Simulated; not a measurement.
# Ho2C: from a guess to a relaxed structure

The task: take a trial cell of Ho2C to zero force and stress.

Method: DFT PBE, scalar-relativistic, plane waves, PAW; 4f electrons in the core of a trivalent norm-conserving potential.

## (1) Starting point

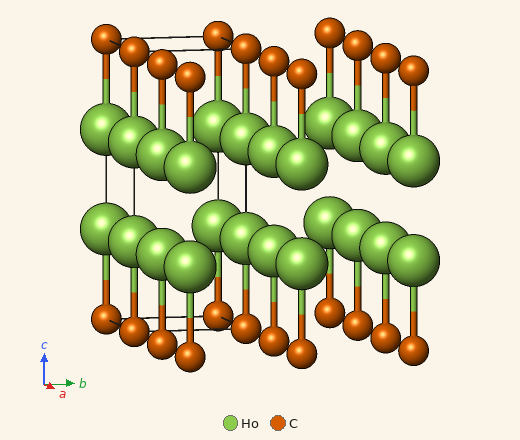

Start, viewed slightly off an axis; holmium green, carbon orange. 3×2×1 cells are drawn. Atoms on the faces are drawn again on the opposite ones.

As a file:

```cif
data_structure
_symmetry_space_group_name_H-M 'P 1'
_symmetry_Int_Tables_number 1
_cell_length_a 3.1227
_cell_length_b 3.1227
_cell_length_c 7.6372
_cell_angle_alpha 90.000
_cell_angle_beta 90.000
_cell_angle_gamma 90.000
_cell_volume 74.47
loop_
_atom_site_label
_atom_site_type_symbol
_atom_site_fract_x
_atom_site_fract_y
_atom_site_fract_z
_atom_site_occupancy
Ho1 Ho 0.00000 0.00000 0.67807 1
Ho2 Ho 0.00000 0.00000 0.32193 1
C1 C 0.00000 0.00000 0.00000 1
```

The cell is invented: random cell by space group and Wyckoff sites (P4/mmm, No. 123). Lengths come from tabulated atomic sizes and are only a guess.

## (2) Probe: one point on a coarse mesh

File input.yaml:

```yaml
crystal:
  lattice:
    - [3.1227137, 0.0, 0.0]
    - [0.0, 3.1227137, 0.0]
    - [0.0, 0.0, 7.63715388]
  atoms:
    - { symbol: Ho, position: [0.0, 0.0, 0.67807253] }
    - { symbol: Ho, position: [0.0, 0.0, 0.32192747] }
    - { symbol: C, position: [0.0, 0.0, 0.0] }
basis:
  ecutwfc: 690
kpoints:
  mp_grid: { grid: [6, 6, 2] }
hamiltonian:
  xc: pbe
  pseudopotentials:
    kind: paw
    paw: { Ho: "pseudopotentials/pbe/nc/lanthanide_3plus/Ho.nc.paw" }
scf:
  occupations: { method: gaussian, width: 0.1 }
  lower_state_search: "off"
output:
  forces: true
  stress: true
  eigenvalues: true
```

Launch:

```
> dft run input.yaml --threads 1 --pin off --max-ram 2560MiB --backend cpu --events-out ev --progress --plain --runs-dir out
```

Log, shortened:

```text
Warning: RAYON_NUM_THREADS=1 ignored (pool sized by the plan → 1); use --threads N
Ho: read from a norm-conserving record beside PAW files; such a site has no one-centre terms, and under a hybrid no exact exchange with its core (scaled_semilocal), whatever hamiltonian.pseudopotentials.frozen_core_exchange says
[...]
Pseudopotentials: kind: paw
Pseudopotential: Ho, nc, valence charge 11, recommended cutoff 680.284656 eV (normal), <dir>
Pseudopotential: C, paw, valence charge 4, recommended cutoff 420 eV (normal), C.paw
Functional definition: PBE
[...]
Crystal: 3 atoms, lattice volume = 74.472 Å³
Basis set: ecut = 690 eV, 3049 PW (Γ), exchange–correlation on 54×54×144 points (8 copies of the dense FFT grid, shifted against one another)
[...]
Free energy (F): -2647.961849 eV
[...]
E sigma→0 (E₀):  -2647.949846 eV
Entropy (-TS):   -0.024005 eV (-8.002 meV/atom)
Fermi energy:    8.520090 eV
[...]
--- Forces (eV/Å), atoms counted from 1 ---
  atom   1  Ho     0.00000000     0.00000000     3.38319519
  atom   2  Ho     0.00000000     0.00000000    -3.38319519
  atom   3  C     -0.00000000    -0.00000000     0.00000000
[...]
--- Stress (GPa, compression-positive) ---
        2.474598       0.000000       0.000000
        0.000000       2.474598       0.000000
        0.000000       0.000000      -6.054776
  P = ⅓ Tr σ = -0.3685 GPa (-3.685 kbar)
--- Band table (eV; the first three rows and the last of 20) ---
  k-point 0: bands = ["-40.5694", "-40.3956", "-16.1587", "-14.9835", "-14.9835", "-14.8077", "-14.8077", "-14.6689", "-0.6147", "4.5274", "5.9477", "7.6795", "7.8556", "8.8222", "9.4458", "10.1053", "10.1053"]
[...]
```

It took 3.4 s on 1 thread of Arm Neoverse V2, shared host; peak memory 0.32 GiB.

Read-out: pressure -0.4 GPa, largest force 3.38 eV/Å, gap on this mesh none (metal). A cheap, loose relaxation comes first.

(Continued in part 2 of 3.)
